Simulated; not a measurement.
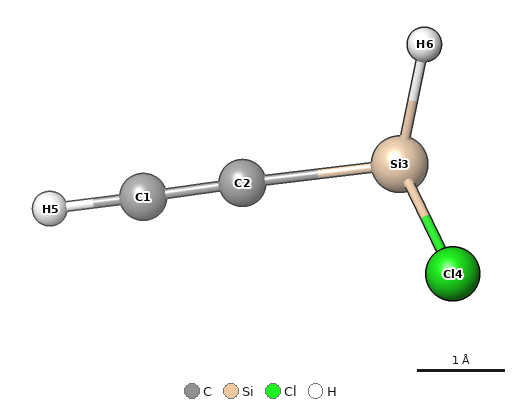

C2H2ClSi (multiplicity 2) (coarse preliminary run), before the relaxation. The picture is a ball-and-stick view, seen at a tilt.

The start comes from a force field.

These are results of an electronic-structure code, UKS PBE-D4/def2-SVP, not measurements.

Input file:
```yaml
crystal:
  periodic: [false, false, false]
  atoms:
    - {symbol: C, position_ang: [0.750700, 0.609100, -1.484800]}
    - {symbol: C, position_ang: [0.409900, 0.132500, -0.453300]}
    - {symbol: Si, position_ang: [-0.075600, -0.670400, 1.156000]}
    - {symbol: Cl, position_ang: [-1.773900, -1.608700, 0.947200]}
    - {symbol: H, position_ang: [0.953200, 1.107800, -2.442800]}
    - {symbol: H, position_ang: [-0.222200, 0.365700, 2.231400]}
basis:
  gaussian: {orbitals: def2-SVP}
magnetization: {spin_polarized: true, initial_magnetization: 1}
hamiltonian: {xc: pbe, dispersion: d4}
relax: {f_tol: 0.03, max_steps: 200}
```

### What does the optimiser find from here?

The largest move after the best rigid fit is that of Cl4, 0.12 Å. By element the largest moves are Cl 0.12 Å, H 0.10 Å, C 0.09 Å, Si 0.04 Å. Some distances before and after: Si3–Cl4 1.951 → 2.084 Å, C1–C2 1.186 → 1.233 Å, C2–Si3 1.863 → 1.818 Å, C1–H5 1.099 → 1.083 Å. Bond angles that change, for instance: C2–C1–H5 173.4° → 179.0°, C1–C2–Si3 177.7° → 173.1°. After 5 geometry steps the energy has fallen by 31.5 kJ/mol. The largest force component goes from 4.9 to 0.015 eV/Å. The run took of the order of 30 core-seconds on a shared host.

The structure at the end:

```xyz
6

C     0.7238    0.6526   -1.5131
C     0.3364    0.1817   -0.4413
Si   -0.0565   -0.6388    1.1326
Cl   -1.8404   -1.7057    0.9849
H     1.0509    1.0788   -2.4536
H    -0.1721    0.3673    2.2443
```

After the run, drawn alike:

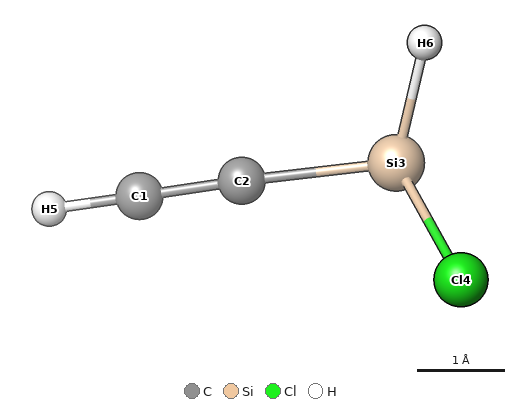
